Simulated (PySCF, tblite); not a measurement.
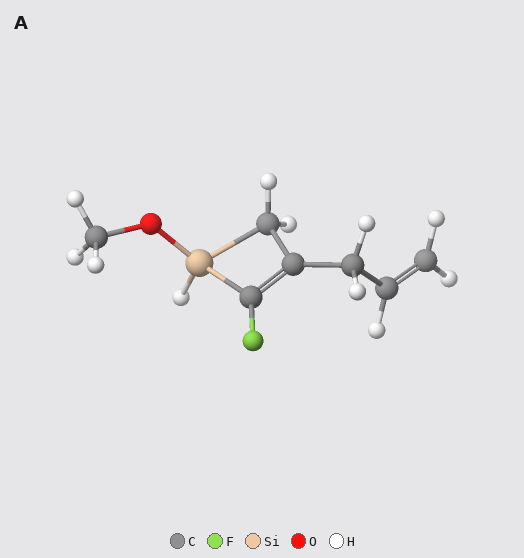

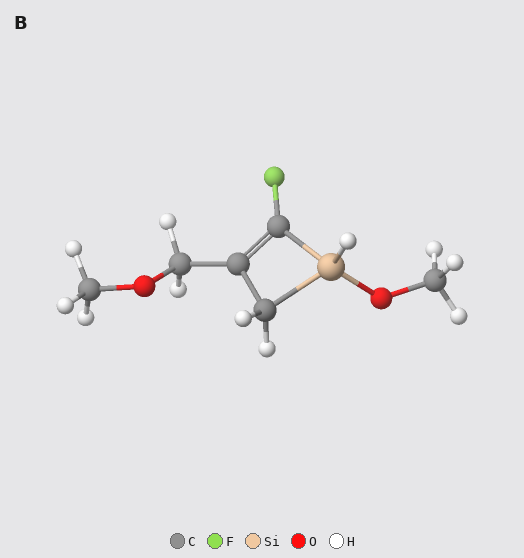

Two related species, optimised with GFN2-xTB; properties computed with PySCF 2.14.0. Both: charge 0, singlet.

**Identify both.**

A is C7H11FOSi (C=CCC1=C(F)[Si@@H](OC)C1), B is C6H11FO2Si (COCC1=C(F)[Si@H](OC)C1).

Compare them. With PBE0/pcSseg-1: dipole moment (D), HOMO–LUMO gap (eV), HOMO energy (Kohn–Sham orbital) (eV), shielding of Si (ppm), Hirshfeld charge of Si (e), IAO charge of Si (e). With GFN2-xTB: mean Si–C length (Å), mean Si–H length (Å), mean Si–O length (Å).

| quantity | A | B |
| --- | --- | --- |
| dipole moment (D) | 1.63 | 0.99 |
| HOMO–LUMO gap (eV) | 6.82 | 6.97 |
| HOMO energy (Kohn–Sham orbital) (eV) | −6.99 | −6.96 |
| shielding of Si (ppm) | 367.4 | 364.2 |
| Hirshfeld charge of Si (e) | 0.42 | 0.42 |
| IAO charge of Si (e) | 1.11 | 1.11 |
| mean Si–C length (Å) | 1.903 | 1.905 |
| mean Si–H length (Å) | 1.460 | 1.460 |
| mean Si–O length (Å) | 1.614 | 1.614 |

Each is one conformer, and GFN2-xTB frequency runs at these geometries show minima.

The geometry is semi-empirical. Around Si such bond lengths and angles can be off by a tenth of an ångström or more and by several degrees, and values that hang on the shape move with them.

Wall-clock times with 21 atoms in the input: PBE0/pcSseg-1 NMR shielding in PySCF (2 runs), 58 to 70 s each. They ran on one thread of Arm Neoverse V1. The hosts were shared with other jobs, which can slow a run.
